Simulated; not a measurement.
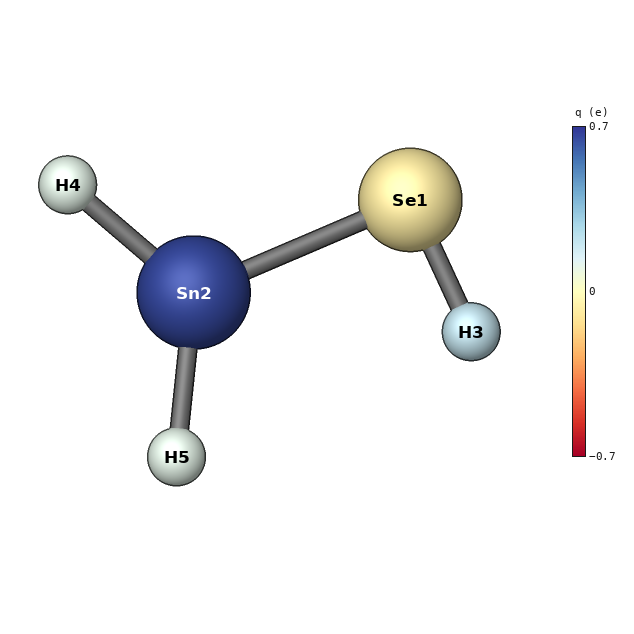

Atoms are coloured by their Mulliken charges. State: charge +1, singlet. The computed structure is the end point of a PBE0-D4/def2-TZVP optimisation. No frequency run is at hand to confirm it as a minimum. Method: RKS PBE0-D4/def2-TZVP, core potentials on Sn.

List the Mulliken charges.

```
atom  value (e)
 Se1      −0.08
 Sn2       0.65
  H3       0.21
  H4       0.11
  H5       0.11
```

Mulliken values depend strongly on the basis set and can even reverse the polarity of a bond.

The PBE0-D4/def2-TZVP relaxation behind this (5 atoms in its input) took 30 s of wall time on 2 threads of Arm Neoverse V2. The host was shared, so the time is rough. The program was a development build.
